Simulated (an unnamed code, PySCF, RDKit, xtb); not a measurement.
# Isomers of CH8N3OV, a sample narrowed down, part 2 of 3

Which of a sample of isomers of CH8N3OV is the most stable in the gas at 298.15 K, and what are its properties? The sample is small against all isomers, and the most stable one of this formula need not be in it. One structure proposed beforehand is put among the starts (marked given), to see whether the search confirms or beats it.

xtb, the unnamed code and PySCF; isolated molecules.

**8. Harmonic analysis of the finalists**

The lowest few go on as finalists. In this search the thermal terms come from GFN2-xTB at its own nearest minimum. The first, c517ar:

The input, start.xyz:

```xyz
14
c517ar
C     -0.529485     0.228160     2.309982
N      0.327082     1.526791    -0.847954
N     -1.228825    -0.569587    -1.661541
N      1.747241    -0.807742    -0.997721
O     -0.261378    -0.387408     1.101081
V      0.142317    -0.036348    -0.571276
H     -1.575671     0.046527     2.618746
H     -0.375220     1.321369     2.257679
H      0.128095    -0.171088     3.104073
H      0.410608     2.541103    -0.877453
H     -1.682614    -0.019259    -2.380835
H     -1.550907    -1.534313    -1.678052
H      1.895414    -1.810221    -0.909464
H      2.540341    -0.357185    -1.438365
```

The run is started by

```console
$ xtb start.xyz --gfn 2 --ohess tight
```

What it wrote, shortened:

```text
[...]
         ::                     SUMMARY                     ::
         :::::::::::::::::::::::::::::::::::::::::::::::::::::
         :: total energy             -20.964641671929 Eh    ::
         :: gradient norm              0.000508989542 Eh/a0 ::
         :: HOMO-LUMO gap              3.052889558133 eV    ::
         ::.................................................::
         :: SCC energy               -21.186018535395 Eh    ::
         :: -> isotropic ES            0.060706109384 Eh    ::
         :: -> anisotropic ES          0.013012964087 Eh    ::
         :: -> anisotropic XC          0.001099471539 Eh    ::
         :: -> dispersion             -0.007626240496 Eh    ::
         :: repulsion energy           0.221376863466 Eh    ::
         :: add. restraining           0.000000000000 Eh    ::
         :: total charge               0.000000000000 e     ::
         :::::::::::::::::::::::::::::::::::::::::::::::::::::
[...]
          | TOTAL ENERGY              -20.964641672169 Eh   |
          | TOTAL ENTHALPY            -20.853004843504 Eh   |
          | TOTAL FREE ENERGY         -20.899836158447 Eh   |
          | GRADIENT NORM               0.000510083949 Eh/α |
[...]
```

**9. Thermal terms of the finalists**

As xtb prints them, at 298.15 K, with its own treatment of low modes:

```
 label                           SMILES     spin  lowest mode (cm⁻¹)  zero-point (kcal/mol)  G − E (kcal/mol)
c517ar  [CH3][O][V]([NH])([NH2])[NH2] ‡  singlet                  15                   62.7              40.7
  c581  [CH3][O][V]([NH])([NH2])[NH2] ‡  triplet                  29                   62.3              39.9
```

‡ marks the bonded skeleton alone, with all bonds drawn single: no Lewis structure was assigned that passes a check against the bond lengths.

**10. Energies at the top level**

Each finalist gets a single point at CCSD(T)/def2-SVP and MP2/def2-TZVPP.

c517ar, CCSD(T)/def2-SVP:

The input, input.yaml:

```yaml
basis:
  gaussian:
    orbitals: def2-SVP
crystal:
  periodic: [false, false, false]
  atoms:
    - {symbol: C, position_ang: [-0.529485, 0.228160, 2.309982]}
    - {symbol: N, position_ang: [0.327082, 1.526791, -0.847954]}
    - {symbol: N, position_ang: [-1.228825, -0.569587, -1.661541]}
    - {symbol: N, position_ang: [1.747241, -0.807742, -0.997721]}
    - {symbol: O, position_ang: [-0.261378, -0.387408, 1.101081]}
    - {symbol: V, position_ang: [0.142317, -0.036348, -0.571276]}
    - {symbol: H, position_ang: [-1.575671, 0.046527, 2.618746]}
    - {symbol: H, position_ang: [-0.375220, 1.321369, 2.257679]}
    - {symbol: H, position_ang: [0.128095, -0.171088, 3.104073]}
    - {symbol: H, position_ang: [0.410608, 2.541103, -0.877453]}
    - {symbol: H, position_ang: [-1.682614, -0.019259, -2.380835]}
    - {symbol: H, position_ang: [-1.550907, -1.534313, -1.678052]}
    - {symbol: H, position_ang: [1.895414, -1.810221, -0.909464]}
    - {symbol: H, position_ang: [2.540341, -0.357185, -1.438365]}
total_charge: 0
correlation:
  method: ccsd_t
  frozen_orbitals: {O: 1, V: 5, "N": 1, C: 1, H: 0}
```

The run is started by

```console
$ dft run input.yaml --threads 2 --pin off --max-ram 6090MiB --events-out events.jsonl --progress --plain --runs-dir runs
```

What it wrote, shortened:

```text
Warning: RAYON_NUM_THREADS=2 ignored (pool sized by the plan → 2); use --threads N
Functional definition: HF
  name "HF"
[...]
1474 factors; integrals over basis functions are off by at most 1.3e-3 eV
[...]
mean field -33284.78439019 eV, -1223.1932651022 hartree, gradient 2.9e-6 eV, S^2 0.000000; 1 other end points of the search recorded, 0 dependent functions left out; unrestricted orbitals would lower it
10 core orbitals not correlated: weight in the atoms' cores, before any rotation towards them, 1.000 or more for the frozen orbitals, at most 0.000 for the correlated occupied ones
reference -33284.78439019 eV, -1223.1932651022 hartree; 23, 23 occupied and 108, 108 virtual orbitals, 1474 factors
second order -36.91102487 eV of doubles, -0.00000000 eV of singles
cycle   1  -31.99441465 eV  change     4.9e0 eV  update   4.4e-1
[...]
cycle  14  -35.55357138 eV  change   -4.2e-6 eV  update   2.3e-5
perturbative correction -2.19486410 eV, -0.0806597679 hartree
Total energy: -33322.53282567 eV, -1224.5804945193 hartree
```

Wall time 83 s (2 threads of Intel Xeon Platinum 8259CL at 2.50GHz (Skylake/Cascade Lake), shared host); peak memory 1.3 GiB.

**11. c517ar at MP2/def2-TZVPP**

Edit input.yaml of step 10 so:

```diff
@@ -1,4 +1 @@
-basis:
-  gaussian:
-    orbitals: def2-SVP
 crystal:
@@ -7,5 +4,5 @@
     - {symbol: C, position_ang: [-0.529485, 0.228160, 2.309982]}
-    - {symbol: N, position_ang: [0.327082, 1.526791, -0.847954]}
+    - {symbol: "N", position_ang: [0.327082, 1.526791, -0.847954]}
     - {symbol: N, position_ang: [-1.228825, -0.569587, -1.661541]}
-    - {symbol: N, position_ang: [1.747241, -0.807742, -0.997721]}
+    - {symbol: "N", position_ang: [1.747241, -0.807742, -0.997721]}
     - {symbol: O, position_ang: [-0.261378, -0.387408, 1.101081]}
@@ -20,5 +17,4 @@
     - {symbol: H, position_ang: [2.540341, -0.357185, -1.438365]}
-total_charge: 0
-correlation:
-  method: ccsd_t
-  frozen_orbitals: {O: 1, V: 5, "N": 1, C: 1, H: 0}
+basis:
+  gaussian: {orbitals: def2-TZVPP}
+correlation: {method: mp2, frozen_orbitals: {O: 1, V: 5, "N": 1, C: 1, H: 0}}
```

The run is started by

```console
$ dft run input.yaml --threads 2 --pin off --max-ram 6090MiB --events-out events.jsonl --progress --plain --runs-dir runs
```

What it wrote, shortened:

```text
Warning: RAYON_NUM_THREADS=2 ignored (pool sized by the plan → 2); use --threads N
[... 2 set-up lines as earlier in the session ...]
[...]
2047 factors; integrals over basis functions are off by at most 1.1e-3 eV
[...]
mean field -33297.92532517 eV, -1223.6761855556 hartree, gradient 2.8e-6 eV, S^2 0.000000; 1 other end points of the search recorded, 0 dependent functions left out; unrestricted orbitals would lower it
10 core orbitals not correlated: weight in the atoms' cores, before any rotation towards them, 1.000 or more for the frozen orbitals, at most 0.000 for the correlated occupied ones
reference -33297.92532517 eV, -1223.6761855556 hartree; 23, 23 occupied and 298, 298 virtual orbitals, 2047 factors
second order -47.13107076 eV of doubles, -0.00000000 eV of singles
Total energy: -33345.05639594 eV, -1225.4082204596 hartree
```

It took 41 s on 2 threads of Intel Xeon Platinum 8259CL at 2.50GHz (Skylake/Cascade Lake), shared host; peak memory 1.1 GiB.

**12. c581 at CCSD(T)/def2-SVP**

The input, input.yaml:

```yaml
crystal:
  periodic: [false, false, false]
  atoms:
    - {symbol: C, position_ang: [-0.599818, 0.290086, 2.631987]}
    - {symbol: "N", position_ang: [0.572642, 1.825105, -0.983681]}
    - {symbol: N, position_ang: [-0.963468, -0.545350, -1.772924]}
    - {symbol: "N", position_ang: [1.318396, -1.000701, -1.224930]}
    - {symbol: O, position_ang: [-0.324468, 0.074385, 1.299280]}
    - {symbol: V, position_ang: [0.139274, 0.380245, -0.381265]}
    - {symbol: H, position_ang: [-1.644267, 0.015575, 2.872602]}
    - {symbol: H, position_ang: [-0.458904, 1.349667, 2.915573]}
    - {symbol: H, position_ang: [0.058934, -0.319703, 3.278820]}
    - {symbol: H, position_ang: [0.828325, 2.772715, -1.253390]}
    - {symbol: H, position_ang: [-0.862155, -0.337583, -2.764124]}
    - {symbol: H, position_ang: [-1.319968, -1.494671, -1.669261]}
    - {symbol: H, position_ang: [1.221260, -2.001642, -1.058442]}
    - {symbol: H, position_ang: [1.744211, -0.858085, -2.138295]}
basis:
  gaussian: {orbitals: def2-SVP}
magnetization: {spin_polarized: true, initial_magnetization: 2}
correlation: {method: ccsd_t, frozen_orbitals: {O: 1, V: 5, "N": 1, C: 1, H: 0}}
scf: {omitted_lower_state_checks: [cluster_reference]}
```

The run is started by

```console
$ dft run input.yaml --threads 2 --pin off --max-ram 6090MiB --events-out events.jsonl --progress --plain --runs-dir runs
```

What it wrote, shortened:

```text
Warning: RAYON_NUM_THREADS=2 ignored (pool sized by the plan → 2); use --threads N
[... 2 set-up lines as earlier in the session ...]
[...]
1476 factors; integrals over basis functions are off by at most 1.4e-3 eV
[...]
mean field -33285.78050617 eV, -1223.2298716894 hartree, gradient 4.6e-6 eV, S^2 2.762713; 20 other end points of the search recorded, 0 dependent functions left out
[...]
second order -30.00197411 eV of doubles, -0.00000000 eV of singles
cycle   1  -30.52923089 eV  change    -1.3e0 eV  update   1.9e-1
[...]
cycle  20  -33.00275244 eV  change    2.3e-5 eV  update   3.5e-5
perturbative correction -1.46151702 eV, -0.0537097600 hartree
WARN: the results are in doubt because among natural orbitals full CI differs from the method by -0.125 eV
Total energy: -33320.24477563 eV, -1224.4964102313 hartree
In doubt: among natural orbitals full CI differs from the method by -0.125 eV
Checks for a lower state left out: cluster_reference
```

It took 6.8 min on 2 threads of Intel Xeon Platinum 8259CL at 2.50GHz (Skylake/Cascade Lake), shared host; peak memory 3.3 GiB.

Not all finalists finished at this level, so the ranking falls back on PBE0-D4/def2-SVP.

The reference is strongly spin-contaminated for c581 (⟨S²⟩ 2.76), so the correlated energies there are unreliable.

For c517ar the log finds that unrestricted Hartree-Fock orbitals lie lower, a sign to watch the closed-shell reference there.

**13. Putting it together**

Energies in kcal/mol from c517ar; G adds the thermal terms to the PBE0-D4/def2-SVP energy. The columns left of the relaxed level are at the tight-binding geometries, except for labels with r, relaxed at the screening level.

```
 label                           SMILES     spin  r2SCAN-D4/def2-SVP  PBE0-D4/def2-SVP  HF/def2-SVP  MP2/def2-SVP     G  share at equilibrium     T1
c517ar  [CH3][O][V]([NH])([NH2])[NH2] ‡  singlet                 0.0               0.0          0.0           0.0   0.0               100.0 %  0.025
  c581  [CH3][O][V]([NH])([NH2])[NH2] ‡  triplet                64.4              44.4        -23.0         136.4  43.7               < 0.1 %  0.067
```

‡ marks the bonded skeleton alone, with all bonds drawn single: no Lewis structure was assigned that passes a check against the bond lengths.

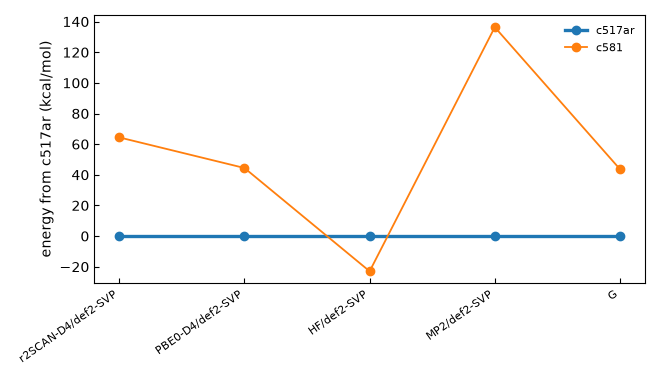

The finalists at each level, measured from c517ar.

Lowest found: c517ar, `[CH3][O][V]([NH])([NH2])[NH2]` ‡, a singlet. Bond lengths: C1–O5 1.383 Å, N2–V6 1.598 Å, N3–V6 1.831 Å, N4–V6 1.831 Å, O5–V6 1.756 Å, C1–H7 1.106 Å, C1–H8 1.105 Å, C1–H9 1.106 Å, N2–H10 1.018 Å, N3–H11 1.013 Å, N3–H12 1.017 Å, N4–H13 1.017 Å, N4–H14 1.013 Å. Some angles: C1–O5–V6 142.0°, N2–V6–N3 105.6°, N2–V6–N4 105.7°, N2–V6–O5 112.8°, N3–V6–N4 113.3°, N3–V6–O5 109.7°, N4–V6–O5 109.8°, O5–C1–H7 110.8°, O5–C1–H8 111.8°, O5–C1–H9 110.6°.

```xyz
14

C    -0.5295    0.2282    2.3100
N     0.3271    1.5268   -0.8480
N    -1.2288   -0.5696   -1.6615
N     1.7472   -0.8077   -0.9977
O    -0.2614   -0.3874    1.1011
V     0.1423   -0.0363   -0.5713
H    -1.5757    0.0465    2.6187
H    -0.3752    1.3214    2.2577
H     0.1281   -0.1711    3.1041
H     0.4106    2.5411   -0.8775
H    -1.6826   -0.0193   -2.3808
H    -1.5509   -1.5343   -1.6781
H     1.8954   -1.8102   -0.9095
H     2.5403   -0.3572   -1.4384
```

‡ marks the bonded skeleton alone, with all bonds drawn single: no Lewis structure was assigned that passes a check against the bond lengths.

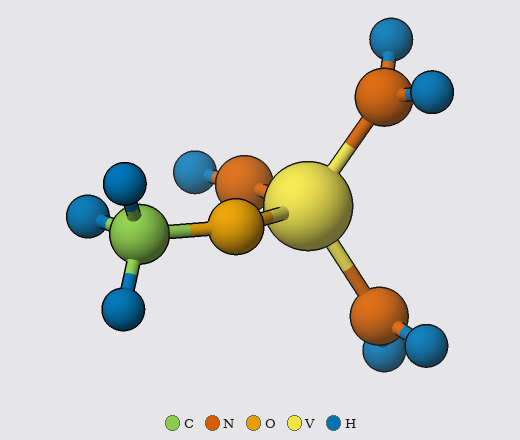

The lowest structure found, seen from a chosen angle (carbon green, nitrogen orange, oxygen amber, vanadium yellow, hydrogen blue).

**14. Density, orbitals and dipole (PBE0/def2-SVPD)**

The input, input.yaml:

```yaml
crystal:
  periodic: [false, false, false]
  atoms:
    - {symbol: C, position_ang: [-0.529485, 0.228160, 2.309982]}
    - {symbol: N, position_ang: [0.327082, 1.526791, -0.847954]}
    - {symbol: N, position_ang: [-1.228825, -0.569587, -1.661541]}
    - {symbol: N, position_ang: [1.747241, -0.807742, -0.997721]}
    - {symbol: O, position_ang: [-0.261378, -0.387408, 1.101081]}
    - {symbol: V, position_ang: [0.142317, -0.036348, -0.571276]}
    - {symbol: H, position_ang: [-1.575671, 0.046527, 2.618746]}
    - {symbol: H, position_ang: [-0.375220, 1.321369, 2.257679]}
    - {symbol: H, position_ang: [0.128095, -0.171088, 3.104073]}
    - {symbol: H, position_ang: [0.410608, 2.541103, -0.877453]}
    - {symbol: H, position_ang: [-1.682614, -0.019259, -2.380835]}
    - {symbol: H, position_ang: [-1.550907, -1.534313, -1.678052]}
    - {symbol: H, position_ang: [1.895414, -1.810221, -0.909464]}
    - {symbol: H, position_ang: [2.540341, -0.357185, -1.438365]}
basis:
  gaussian:
    orbitals: def2-SVPD
hamiltonian:
  xc: pbe0
output: {forces: true, orbitals: {seedname: orbitals}}
```

The run is started by

```console
$ dft run input.yaml --threads 2 --pin off --max-ram 6090MiB --events-out events.jsonl --progress --plain --runs-dir runs
```

What it wrote, shortened:

```text
Warning: RAYON_NUM_THREADS=2 ignored (pool sized by the plan → 2); use --threads N
[... 2 set-up lines as earlier in the session ...]
[...]
2006 factors; integrals over basis functions are off by at most 1.2e-3 eV
[...]
mean field -33351.48220741 eV, -1225.6443646757 hartree, gradient 3.9e-5 eV, S^2 0.000000; 0 other end points of the search recorded, 0 dependent functions left out
[...]
Atom 9 at     0.410608     2.541103    -0.877453 Å, force    -0.011084    -0.143437     0.000014 eV/Å
Atom 10 at    -1.682614    -0.019259    -2.380835 Å, force     0.041716    -0.038750     0.072729 eV/Å
Atom 11 at    -1.550907    -1.534313    -1.678052 Å, force     0.022570     0.085551     0.009215 eV/Å
Atom 12 at     1.895414    -1.810221    -0.909464 Å, force    -0.011341     0.087816     0.001662 eV/Å
Atom 13 at     2.540341    -0.357185    -1.438365 Å, force    -0.073718    -0.029929     0.046743 eV/Å
Dipole moment:     0.006914     0.051213    -0.055843 e Å
```

Run time: 19 s. Hardware: 2 threads of Intel Xeon Platinum 8259CL at 2.50GHz (Skylake/Cascade Lake), shared host; peak memory 0.7 GiB.

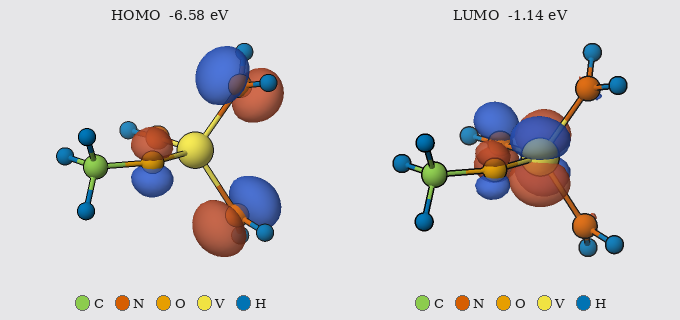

Frontier orbitals of this run, surfaces at ±0.2 Å^-3/2.

[end of part 2 of 3]
